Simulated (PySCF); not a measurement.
**diboron tetrafluoride (B2F4): electronic excitations at several levels of theory**

How much do the electronic excitations of diboron tetrafluoride (B2F4) (`FB(F)B(F)F`) depend on the level of theory, and what does each level cost?

Programs: PySCF 2.14.0, with density-fitted response routines of our own. Each step states its level of theory. These are calculated values for one molecule in the gas phase, unless marked as measured. Atoms count from 0, in the outputs and in this text.

## (1) The starting structure

6 atoms, charge 0, multiplicity 1; geometry from: GFN2-xTB. The atoms were then displaced at random by about 0.01 Å, so the start is not that level's minimum.

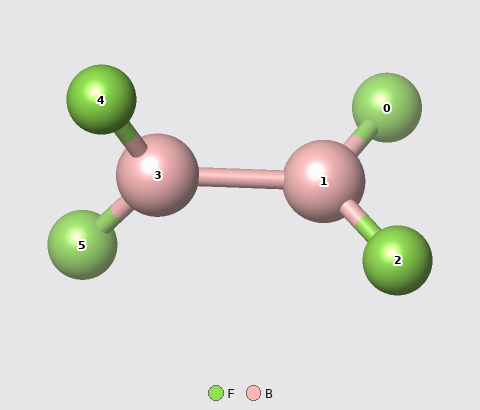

The starting geometry (fluorine green, boron pink), atoms numbered.

## (2) Relaxing the molecule at PBE0-D3(BJ)/def2-SVP

What the job is given:

```
{"job": {"xc": "PBE0", "basis": "def2-SVP", "d3": "d3bj", "grid": 1, "shake": 0.01, "kind": "geom"}, "charge": 0, "multiplicity": 1}
F     -1.561770    -1.028160     0.458550
B     -0.854260    -0.074150    -0.116120
F     -1.580090     0.740330    -0.874780
B      0.882590     0.073550     0.101840
F      1.403830     0.754970     1.066560
F      1.733870    -0.496560    -0.680710
```

Command:

```
$ OMP_NUM_THREADS=1 python probes_run.py task.json out
```

This one command runs all jobs of the session in turn.

Standard output:

```text
step   0  E = -448.50868670  max force = 0.031883
step   1  E = -448.50834447  max force = 0.017239
step   2  E = -448.51052047  max force = 0.009367
step   3  E = -448.51099536  max force = 0.006320
step   4  E = -448.51129064  max force = 0.004663
step   5  E = -448.51135713  max force = 0.002190
step   6  E = -448.51139524  max force = 0.000680
step   7  E = -448.51140325  max force = 0.000384
optimisation converged
```

Wall time 16 s (1 thread of Arm Neoverse V1, shared host); peak memory 0.34 GiB.

Step by step: (the energy doesn't fall at every step)

```tsv
step	energy from step 0 (eV)	largest force component (eV/Å)
0	0.0000	1.6395
1	0.0093	0.8865
2	-0.0499	0.4817
3	-0.0628	0.3250
4	-0.0709	0.2398
5	-0.0727	0.1126
6	-0.0737	0.0350
7	-0.0739	0.0197
```

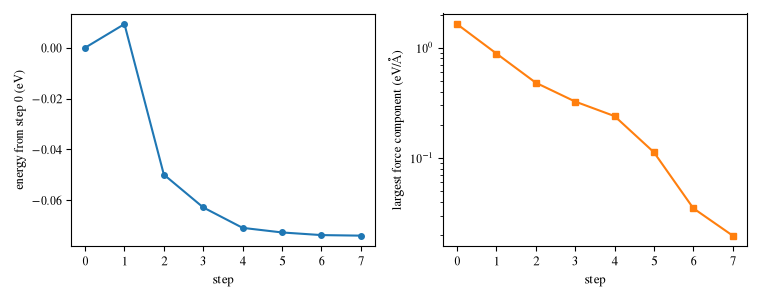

Energy and force, step by step.

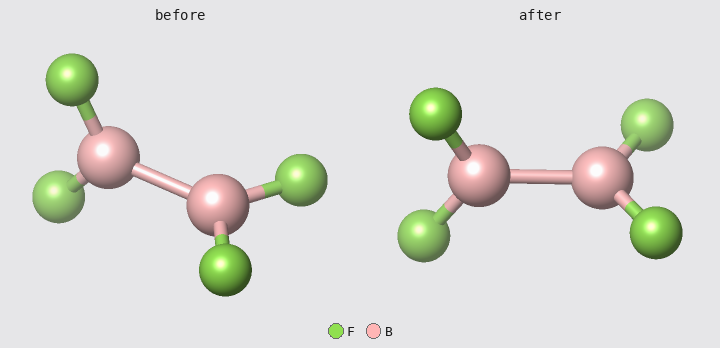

The geometry before (left) and after (right).

Close pairs (by a distance rule), those that changed most:

```tsv
bond	before (Å)	after (Å)	change (Å)
B1–B3	1.757	1.723	-0.034
B3–F5	1.289	1.318	+0.029
B3–F4	1.291	1.318	+0.027
B1–F2	1.329	1.318	-0.011
F0–B1	1.319	1.318	-0.001
```

The final coordinates are the input of the step that follows.

```tsv
at the end point	value
point group (found at 0.08 Å tolerance)	D2d
rotational constants (GHz, main isotopes)	5.282, 2.050, 2.034
dipole moment (D)	0.01
```

## (3) Excited states and response: wB97X-D/def2-SVPD

What the job is given:

```
{"job": {"kind": "uv", "xc": "wB97X-D", "basis": "def2-SVPD", "ip": true}, "charge": 0, "multiplicity": 1}
F     -0.698876    -1.502221     0.964731
B     -0.713983    -0.442346     0.180954
F     -1.885111    -0.082314    -0.305059
B      0.722786     0.431652    -0.193237
F      1.145622     1.428317     0.558995
F      1.451284     0.137649    -1.251313
```

With the program's defaults for keys left out, this is: TDDFT wB97X-D/def2-SVPD, vertical, gas phase, core orbitals frozen in the response.

Standard output:

```text
coarse grid: 6520 points
cycle   1  E = -448.6596165181  dE =  7.148e-01  |g| = 8.652e-01  |ddm| = 3.242e+00
cycle   2  E = -448.6410229331  dE =  1.859e-02  |g| = 1.021e+00  |ddm| = 1.386e+00
cycle   3  E = -448.8025211854  dE = -1.615e-01  |g| = 4.209e-02  |ddm| = 6.588e-01
cycle   4  E = -448.8029683166  dE = -4.471e-04  |g| = 1.081e-02  |ddm| = 8.087e-02
cycle   5  E = -448.8030096069  dE = -4.129e-05  |g| = 1.079e-03  |ddm| = 2.633e-02
cycle   6  E = -448.8030104187  dE = -8.118e-07  |g| = 3.483e-04  |ddm| = 5.477e-03
final grid: 68832 points
cycle   7  E = -448.8534635570  dE = -9.484e-05  |g| = 6.176e-03  |ddm| = 1.416e-01
cycle   8  E = -448.8534648413  dE = -1.284e-06  |g| = 6.567e-03  |ddm| = 2.390e-02
cycle   9  E = -448.8534710684  dE = -6.227e-06  |g| = 4.205e-04  |ddm| = 3.650e-03
cycle  10  E = -448.8534711183  dE = -4.985e-08  |g| = 1.467e-04  |ddm| = 2.175e-03
cycle  11  E = -448.8534711235  dE = -5.276e-09  |g| = 3.702e-05  |ddm| = 3.471e-04
cycle  12  E = -448.8534711238  dE = -2.593e-10  |g| = 2.127e-05  |ddm| = 4.430e-05
converged SCF energy = -448.8534711238

Static polarisability (au): isotropic 27.556, principal 26.407 26.572 29.690

Singlet excitations
state   eV       nm        f      main configurations
  1   7.7615    159.7   0.04537   H->L 0.97
  2   7.8187    158.6   0.04550   H->L+1 0.97
  3   9.7777    126.8   0.00000   H-1->L 0.52, H-2->L+1 0.41
  4   9.7837    126.7   0.00002   H-2->L 0.51, H-1->L+1 0.42
  5   9.8730    125.6   0.00000   H->L+2 0.96
  6  10.4919    118.2   0.15253   H->L+3 0.90
  7  10.8842    113.9   0.00002   H-2->L+1 0.49, H-1->L 0.43
  8  11.0058    112.7   0.08450   H-1->L+1 0.46, H-2->L 0.42
  9  11.0217    112.5   0.05530   H-3->L 0.57, H-4->L+1 0.21, H-5->L 0.17
 10  11.0481    112.2   0.05340   H-3->L+1 0.41, H-4->L 0.38, H-5->L+1 0.15

Triplet excitations (Tamm-Dancoff, eV): 6.5992 6.6585 9.5682 9.5750
Vertical ionisation energy (delta-SCF) = 13.0057 eV
```

It took 23 s on 1 thread of Arm Neoverse V1, shared host; peak memory 0.56 GiB.

The orbitals next to the gap, with their largest atomic shares:

```tsv
orbital	eV	atoms
HOMO−3	-15.09	F0 24 %, F2 24 %, F4 23 %
HOMO−2	-14.69	F4 34 %, F5 34 %, F0 14 %
HOMO−1	-14.69	F0 34 %, F2 34 %, F4 14 %
HOMO	-12.15	B1 24 %, B3 24 %, F5 13 %
LUMO	0.97	B3 29 %, B1 28 %, F5 11 %
LUMO+1	1.04	B1 29 %, B3 28 %, F2 11 %
LUMO+2	1.86	B3 41 %, B1 41 %, F2 4 %
```

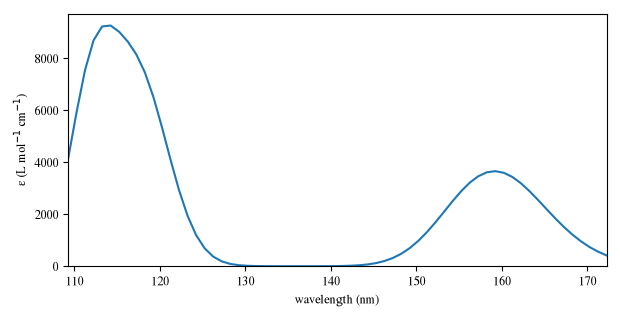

Absorption spectrum: each of the 10 states is a Gaussian band of 0.4 eV half-width at 1/e. Beyond the last state computed it falls off for lack of states.

Ground-state properties from the same run:

```tsv
property	computed
dipole moment (D)	0.01
polarisability (Å³)	4.08
HOMO–LUMO gap (eV)	13.12
−ε(HOMO) (eV)	12.15
```

## (4) Ultraviolet spectrum: LC-wPBE/def2-SVPD

Same as in step 3 but for these lines:

```diff
@@ -1,2 +1,2 @@
-{"job": {"kind": "uv", "xc": "wB97X-D", "basis": "def2-SVPD", "ip": true}, "charge": 0, "multiplicity": 1}
+{"job": {"kind": "uv", "xc": "LC-wPBE", "basis": "def2-SVPD", "ip": true}, "charge": 0, "multiplicity": 1}
 F     -0.698876    -1.502221     0.964731
```

With the program's defaults for keys left out, this is: TDDFT LC-wPBE/def2-SVPD, vertical, gas phase, core orbitals frozen in the response.

Standard output:

```text
coarse grid: 6520 points
cycle   1  E = -448.5003956902  dE =  7.540e-01  |g| = 8.735e-01  |ddm| = 3.063e+00
cycle   2  E = -448.5142940020  dE = -1.390e-02  |g| = 9.533e-01  |ddm| = 1.387e+00
cycle   3  E = -448.6522891577  dE = -1.380e-01  |g| = 5.162e-02  |ddm| = 6.168e-01
cycle   4  E = -448.6530030748  dE = -7.139e-04  |g| = 1.298e-02  |ddm| = 9.452e-02
cycle   5  E = -448.6530757554  dE = -7.268e-05  |g| = 1.483e-03  |ddm| = 3.174e-02
cycle   6  E = -448.6530774195  dE = -1.664e-06  |g| = 2.666e-04  |ddm| = 6.901e-03
final grid: 68832 points
cycle   7  E = -448.7266069691  dE = -5.315e-05  |g| = 1.104e-02  |ddm| = 3.534e-02
cycle   8  E = -448.7266048112  dE =  2.158e-06  |g| = 1.173e-02  |ddm| = 1.291e-02
cycle   9  E = -448.7266244591  dE = -1.965e-05  |g| = 2.253e-04  |ddm| = 6.335e-03
cycle  10  E = -448.7266244743  dE = -1.513e-08  |g| = 7.455e-05  |ddm| = 6.300e-04
cycle  11  E = -448.7266244757  dE = -1.422e-09  |g| = 1.790e-05  |ddm| = 1.337e-04
cycle  12  E = -448.7266244758  dE = -7.958e-11  |g| = 1.369e-05  |ddm| = 3.910e-05
converged SCF energy = -448.7266244758

Static polarisability (au): isotropic 27.655, principal 26.563 26.722 29.681

Singlet excitations
state   eV       nm        f      main configurations
  1   7.7532    159.9   0.04242   H->L 0.95
  2   7.8176    158.6   0.04226   H->L+1 0.94
  3   9.7407    127.3   0.00000   H-1->L 0.50, H-2->L+1 0.37, H-1->L+1 0.09
  4   9.7457    127.2   0.00001   H-2->L 0.50, H-1->L+1 0.37, H-2->L+1 0.09
  5  10.1288    122.4   0.00000   H->L+2 0.92
  6  10.7530    115.3   0.18665   H->L+3 0.83
  7  11.0717    112.0   0.06681   H-3->L 0.48, H-4->L+1 0.33, H-5->L 0.11
  8  11.0858    111.8   0.06511   H-3->L+1 0.42, H-4->L 0.40, H-5->L+1 0.10
  9  11.4282    108.5   0.00001   H-2->L+1 0.45, H-1->L 0.42
 10  11.5397    107.4   0.07957   H-1->L+1 0.44, H-2->L 0.41

Triplet excitations (Tamm-Dancoff, eV): 6.3952 6.4733 9.4920 9.4960
Vertical ionisation energy (delta-SCF) = 13.1612 eV
```

Wall time 24 s (1 thread of Arm Neoverse V1, shared host); peak memory 0.54 GiB.

This run: HOMO -13.02 eV, LUMO 1.45 eV; lowest singlet 7.75 eV.

## (5) Ultraviolet spectrum: PBE0/6-31G*

Same as in step 4 but for these lines:

```diff
@@ -1,2 +1,2 @@
-{"job": {"kind": "uv", "xc": "LC-wPBE", "basis": "def2-SVPD", "ip": true}, "charge": 0, "multiplicity": 1}
+{"job": {"kind": "uv", "xc": "PBE0", "basis": "6-31G*"}, "charge": 0, "multiplicity": 1}
 F     -0.698876    -1.502221     0.964731
```

Level: TDDFT PBE0/6-31G*, vertical, gas phase, core orbitals frozen in the response.

Standard output:

```text
coarse grid: 6520 points
cycle   1  E = -448.7038853286  dE =  6.866e-01  |g| = 8.777e-01  |ddm| = 2.480e+00
cycle   2  E = -448.5520074668  dE =  1.519e-01  |g| = 1.319e+00  |ddm| = 1.191e+00
cycle   3  E = -448.8304698539  dE = -2.785e-01  |g| = 1.800e-02  |ddm| = 7.273e-01
cycle   4  E = -448.8305542158  dE = -8.436e-05  |g| = 4.659e-03  |ddm| = 2.450e-02
cycle   5  E = -448.8305598580  dE = -5.642e-06  |g| = 6.404e-04  |ddm| = 5.213e-03
final grid: 68832 points
cycle   6  E = -448.8389838801  dE = -3.716e-05  |g| = 1.201e-03  |ddm| = 1.837e-02
cycle   7  E = -448.8389840772  dE = -1.971e-07  |g| = 8.829e-04  |ddm| = 1.519e-03
cycle   8  E = -448.8389841986  dE = -1.213e-07  |g| = 4.323e-04  |ddm| = 7.942e-04
cycle   9  E = -448.8389842271  dE = -2.850e-08  |g| = 4.878e-05  |ddm| = 2.570e-04
cycle  10  E = -448.8389842274  dE = -3.811e-10  |g| = 2.528e-05  |ddm| = 4.625e-05
converged SCF energy = -448.8389842274

Static polarisability (au): isotropic 21.533, principal 20.496 20.661 23.444

Singlet excitations
state   eV       nm        f      main configurations
  1   7.5738    163.7   0.04674   H->L 0.98
  2   7.6394    162.3   0.04662   H->L+1 0.97
  3   9.4378    131.4   0.00000   H-1->L 0.54, H-2->L+1 0.39
  4   9.4451    131.3   0.00004   H-2->L 0.53, H-1->L+1 0.40
  5  10.2149    121.4   0.00000   H-2->L+1 0.51, H-1->L 0.42
  6  10.3219    120.1   0.03327   H-1->L+1 0.49, H-2->L 0.42
  7  10.5975    117.0   0.01098   H-3->L 0.72, H-4->L+1 0.23
  8  10.6161    116.8   0.00129   H-4->L 0.52, H-3->L+1 0.47
  9  10.7730    115.1   0.02211   H-4->L+1 0.56, H-5->L 0.32
 10  10.7763    115.1   0.03405   H-4->L 0.33, H-3->L+1 0.31, H-5->L+1 0.31

Triplet excitations (Tamm-Dancoff, eV): 6.3026 6.3778 9.1866 9.1917
```

Run time: 5.3 s. Hardware: 1 thread of Arm Neoverse V1, shared host; peak memory 0.39 GiB.

In short: HOMO -9.56 eV, LUMO -0.37 eV; lowest singlet 7.57 eV.

## (6) Ultraviolet spectrum: PBE0/def2-SVP

Same as in step 5 but for these lines:

```diff
@@ -1,2 +1,2 @@
-{"job": {"kind": "uv", "xc": "PBE0", "basis": "6-31G*"}, "charge": 0, "multiplicity": 1}
+{"job": {"kind": "uv", "xc": "PBE0", "basis": "def2-SVP"}, "charge": 0, "multiplicity": 1}
 F     -0.698876    -1.502221     0.964731
```

Method: TDDFT PBE0/def2-SVP, vertical, gas phase, core orbitals frozen in the response.

Standard output:

```text
coarse grid: 6520 points
cycle   1  E = -448.3353282276  dE =  6.546e-01  |g| = 8.416e-01  |ddm| = 2.795e+00
cycle   2  E = -448.1907391496  dE =  1.446e-01  |g| = 1.275e+00  |ddm| = 1.343e+00
cycle   3  E = -448.4553183075  dE = -2.646e-01  |g| = 1.568e-02  |ddm| = 8.148e-01
cycle   4  E = -448.4553726555  dE = -5.435e-05  |g| = 3.235e-03  |ddm| = 1.560e-02
cycle   5  E = -448.4553747350  dE = -2.079e-06  |g| = 3.291e-04  |ddm| = 3.314e-03
final grid: 68832 points
cycle   6  E = -448.5091208084  dE = -5.259e-05  |g| = 1.724e-03  |ddm| = 1.516e-02
cycle   7  E = -448.5091209675  dE = -1.591e-07  |g| = 1.492e-03  |ddm| = 2.300e-03
cycle   8  E = -448.5091212703  dE = -3.028e-07  |g| = 4.290e-04  |ddm| = 1.198e-03
cycle   9  E = -448.5091213019  dE = -3.163e-08  |g| = 7.857e-05  |ddm| = 3.597e-04
cycle  10  E = -448.5091213030  dE = -1.028e-09  |g| = 2.983e-05  |ddm| = 7.737e-05
cycle  11  E = -448.5091213031  dE = -1.480e-10  |g| = 5.322e-06  |ddm| = 2.287e-05
converged SCF energy = -448.5091213031

Static polarisability (au): isotropic 21.216, principal 20.305 20.462 22.881

Singlet excitations
state   eV       nm        f      main configurations
  1   7.5498    164.2   0.05039   H->L 0.98
  2   7.6143    162.8   0.05026   H->L+1 0.98
  3   9.4616    131.0   0.00000   H-1->L 0.54, H-2->L+1 0.39
  4   9.4692    130.9   0.00004   H-2->L 0.53, H-1->L+1 0.40
  5  10.2239    121.3   0.00000   H-2->L+1 0.51, H-1->L 0.42
  6  10.3333    120.0   0.03023   H-1->L+1 0.49, H-2->L 0.42
  7  10.6045    116.9   0.01226   H-3->L 0.72, H-4->L+1 0.23
  8  10.6238    116.7   0.00217   H-4->L 0.51, H-3->L+1 0.49
  9  10.7876    114.9   0.02137   H-4->L+1 0.54, H-5->L 0.30
 10  10.7900    114.9   0.03280   H-4->L 0.33, H-3->L+1 0.29, H-5->L+1 0.29

Triplet excitations (Tamm-Dancoff, eV): 6.2751 6.3504 9.2094 9.2152
```

Run time: 5.3 s. Hardware: 1 thread of Arm Neoverse V1, shared host; peak memory 0.39 GiB.

This run: HOMO -9.88 eV, LUMO -0.72 eV; lowest singlet 7.55 eV.

## (7) Excited states and response: PBE0/def2-TZVP

Same as in step 6 but for these lines:

```diff
@@ -1,2 +1,2 @@
-{"job": {"kind": "uv", "xc": "PBE0", "basis": "def2-SVP"}, "charge": 0, "multiplicity": 1}
+{"job": {"kind": "uv", "xc": "PBE0", "basis": "def2-TZVP"}, "charge": 0, "multiplicity": 1}
 F     -0.698876    -1.502221     0.964731
```

With the program's defaults for keys left out, this is: TDDFT PBE0/def2-TZVP, vertical, gas phase, core orbitals frozen in the response.

Standard output:

```text
coarse grid: 6520 points
cycle   1  E = -448.9304463643  dE =  7.035e-01  |g| = 8.627e-01  |ddm| = 2.082e+00
cycle   2  E = -448.7722022816  dE =  1.582e-01  |g| = 1.369e+00  |ddm| = 9.248e-01
cycle   3  E = -449.0454539687  dE = -2.733e-01  |g| = 1.373e-02  |ddm| = 5.560e-01
cycle   4  E = -449.0454934482  dE = -3.948e-05  |g| = 5.046e-03  |ddm| = 2.357e-02
cycle   5  E = -449.0454978607  dE = -4.413e-06  |g| = 5.227e-04  |ddm| = 5.457e-03
final grid: 68832 points
cycle   6  E = -449.0525181065  dE = -1.811e-04  |g| = 5.691e-03  |ddm| = 4.685e-02
cycle   7  E = -449.0525153780  dE =  2.728e-06  |g| = 6.952e-03  |ddm| = 4.832e-03
cycle   8  E = -449.0525216959  dE = -6.318e-06  |g| = 7.605e-04  |ddm| = 2.844e-03
cycle   9  E = -449.0525217883  dE = -9.234e-08  |g| = 1.800e-04  |ddm| = 5.326e-04
cycle  10  E = -449.0525217927  dE = -4.409e-09  |g| = 8.034e-05  |ddm| = 1.192e-04
cycle  11  E = -449.0525217936  dE = -9.547e-10  |g| = 8.370e-06  |ddm| = 3.904e-05
converged SCF energy = -449.0525217936

Static polarisability (au): isotropic 26.055, principal 24.732 24.900 28.533

Singlet excitations
state   eV       nm        f      main configurations
  1   7.5219    164.8   0.04670   H->L 0.98
  2   7.5853    163.5   0.04664   H->L+1 0.98
  3   9.4917    130.6   0.00000   H-1->L 0.54, H-2->L+1 0.38
  4   9.4990    130.5   0.00004   H-2->L 0.53, H-1->L+1 0.39
  5   9.8834    125.4   0.00000   H->L+2 0.98
  6  10.2194    121.3   0.00000   H-2->L+1 0.51, H-1->L 0.42
  7  10.2578    120.9   0.01133   H->L+3 0.38, H-1->L+1 0.31, H-2->L 0.26
  8  10.4446    118.7   0.26194   H->L+3 0.61, H-1->L+1 0.19, H-2->L 0.16
  9  10.5947    117.0   0.02251   H-3->L 0.81, H-4->L+1 0.11
 10  10.6282    116.7   0.00493   H-3->L+1 0.53, H-4->L 0.47

Triplet excitations (Tamm-Dancoff, eV): 6.2359 6.3117 9.2538 9.2592
```

Run time: 34 s. Hardware: 1 thread of Arm Neoverse V1, shared host; peak memory 0.7 GiB.

This run: HOMO -10.04 eV, LUMO -0.91 eV; lowest singlet 7.52 eV.

## (8) TDDFT and polarisability: PBE0/aug-cc-pVDZ

Same as in step 7 but for these lines:

```diff
@@ -1,2 +1,2 @@
-{"job": {"kind": "uv", "xc": "PBE0", "basis": "def2-TZVP"}, "charge": 0, "multiplicity": 1}
+{"job": {"kind": "uv", "xc": "PBE0", "basis": "aug-cc-pVDZ"}, "charge": 0, "multiplicity": 1}
 F     -0.698876    -1.502221     0.964731
```

With the program's defaults for keys left out, this is: TDDFT PBE0/aug-cc-pVDZ, vertical, gas phase, core orbitals frozen in the response.

Standard output:

```text
coarse grid: 6520 points
cycle   1  E = -448.7959483392  dE =  7.197e-01  |g| = 7.689e-01  |ddm| = 6.085e+00
cycle   2  E = -448.6634738228  dE =  1.325e-01  |g| = 1.204e+00  |ddm| = 2.324e+00
cycle   3  E = -448.8971011573  dE = -2.336e-01  |g| = 1.685e-02  |ddm| = 1.352e+00
cycle   4  E = -448.8971507064  dE = -4.955e-05  |g| = 5.317e-03  |ddm| = 6.366e-02
cycle   5  E = -448.8971550687  dE = -4.362e-06  |g| = 6.045e-04  |ddm| = 8.613e-03
final grid: 68832 points
cycle   6  E = -448.8973555753  dE = -5.811e-05  |g| = 1.775e-03  |ddm| = 9.805e-02
cycle   7  E = -448.8973559900  dE = -4.147e-07  |g| = 1.058e-03  |ddm| = 6.311e-03
cycle   8  E = -448.8973561454  dE = -1.554e-07  |g| = 4.528e-04  |ddm| = 2.057e-03
cycle   9  E = -448.8973561760  dE = -3.059e-08  |g| = 1.164e-04  |ddm| = 6.634e-04
cycle  10  E = -448.8973561784  dE = -2.411e-09  |g| = 2.048e-05  |ddm| = 1.851e-04
cycle  11  E = -448.8973561785  dE = -5.616e-11  |g| = 1.047e-05  |ddm| = 3.732e-05
converged SCF energy = -448.8973561785

Static polarisability (au): isotropic 27.758, principal 26.402 26.569 30.303

Singlet excitations
state   eV       nm        f      main configurations
  1   7.4954    165.4   0.04302   H->L 0.97
  2   7.5573    164.1   0.04304   H->L+1 0.97
  3   9.1786    135.1   0.00000   H->L+2 0.99
  4   9.4569    131.1   0.00000   H-1->L 0.54, H-2->L+1 0.38
  5   9.4638    131.0   0.00000   H-2->L 0.53, H-1->L+1 0.39
  6   9.5848    129.4   0.11860   H->L+3 0.96
  7  10.0995    122.8   0.00388   H->L+4 0.98
  8  10.1033    122.7   0.00368   H->L+5 0.98
  9  10.1821    121.8   0.00001   H-2->L+1 0.51, H-1->L 0.42
 10  10.2848    120.6   0.05247   H-1->L+1 0.48, H-2->L 0.42

Triplet excitations (Tamm-Dancoff, eV): 6.2279 6.3031 8.8920 9.2161
```

Run time: 21 s. Hardware: 1 thread of Arm Neoverse V1, shared host; peak memory 0.57 GiB.

This run: HOMO -10.09 eV, LUMO -1.01 eV; lowest singlet 7.50 eV.

## (9) TDDFT and polarisability: PBE0/aug-cc-pVTZ

Same as in step 8 but for these lines:

```diff
@@ -1,2 +1,2 @@
-{"job": {"kind": "uv", "xc": "PBE0", "basis": "aug-cc-pVDZ"}, "charge": 0, "multiplicity": 1}
+{"job": {"kind": "uv", "xc": "PBE0", "basis": "aug-cc-pVTZ"}, "charge": 0, "multiplicity": 1}
 F     -0.698876    -1.502221     0.964731
```

Method: TDDFT PBE0/aug-cc-pVTZ, vertical, gas phase, core orbitals frozen in the response.

Standard output:

```text
coarse grid: 6520 points
cycle   1  E = -448.9222403518  dE =  7.049e-01  |g| = 8.562e-01  |ddm| = 4.789e+00
cycle   2  E = -448.7667357135  dE =  1.555e-01  |g| = 1.367e+00  |ddm| = 2.203e+00
cycle   3  E = -449.0349706179  dE = -2.682e-01  |g| = 1.435e-02  |ddm| = 1.286e+00
cycle   4  E = -449.0350085695  dE = -3.795e-05  |g| = 5.416e-03  |ddm| = 3.638e-02
cycle   5  E = -449.0350131690  dE = -4.600e-06  |g| = 6.432e-04  |ddm| = 5.229e-03
final grid: 68832 points
cycle   6  E = -449.0339824669  dE = -1.860e-04  |g| = 4.695e-03  |ddm| = 1.836e-01
cycle   7  E = -449.0339810215  dE =  1.445e-06  |g| = 5.393e-03  |ddm| = 1.083e-02
cycle   8  E = -449.0339846923  dE = -3.671e-06  |g| = 8.907e-04  |ddm| = 5.716e-03
cycle   9  E = -449.0339848084  dE = -1.161e-07  |g| = 2.175e-04  |ddm| = 1.093e-03
cycle  10  E = -449.0339848140  dE = -5.611e-09  |g| = 8.604e-05  |ddm| = 2.769e-04
cycle  11  E = -449.0339848151  dE = -1.135e-09  |g| = 6.339e-06  |ddm| = 9.449e-05
cycle  12  E = -449.0339848152  dE = -5.684e-12  |g| = 5.561e-07  |ddm| = 7.210e-06
converged SCF energy = -449.0339848152

Static polarisability (au): isotropic 28.215, principal 26.896 27.055 30.695

Singlet excitations
state   eV       nm        f      main configurations
  1   7.5035    165.2   0.04513   H->L 0.97
  2   7.5659    163.9   0.04515   H->L+1 0.97
  3   9.1336    135.7   0.00000   H->L+2 0.99
  4   9.4875    130.7   0.00000   H-1->L 0.54, H-2->L+1 0.38
  5   9.4946    130.6   0.00003   H-2->L 0.53, H-1->L+1 0.39
  6   9.5430    129.9   0.11081   H->L+3 0.95
  7  10.0062    123.9   0.00294   H->L+4 0.98
  8  10.0102    123.9   0.00278   H->L+5 0.98
  9  10.2006    121.5   0.00001   H-2->L+1 0.51, H-1->L 0.42
 10  10.3024    120.3   0.04892   H-1->L+1 0.48, H-2->L 0.41

Triplet excitations (Tamm-Dancoff, eV): 6.2323 6.3079 8.8473 9.2526
```

Wall time 56 s (1 thread of Arm Neoverse V1, shared host); peak memory 0.87 GiB.

Key values: HOMO -10.06 eV, LUMO -0.97 eV; lowest singlet 7.50 eV.

[end of part 1 of 2]
